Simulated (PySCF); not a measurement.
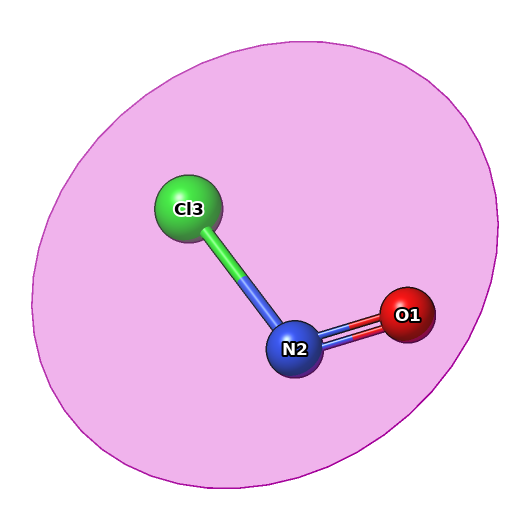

A disc through the centre of mass is drawn in. Atoms fade into the background with distance from the viewer. The computed structure is the end point of a PBE0-D3(BJ)/def2-SVP optimisation. No frequency run is at hand to confirm it as a minimum.

Is the plane of the disc a mirror plane of the structure?

Yes. The reflection leaves O1, N2, Cl3 in place. The point group is Cs.

The PBE0-D3(BJ)/def2-SVP geometry optimisation behind this (3 atoms in its input) took 4.6 s of wall time on one thread of Intel Xeon Platinum 8488C, with a peak memory of 0.26 GiB. The host was shared with other jobs.
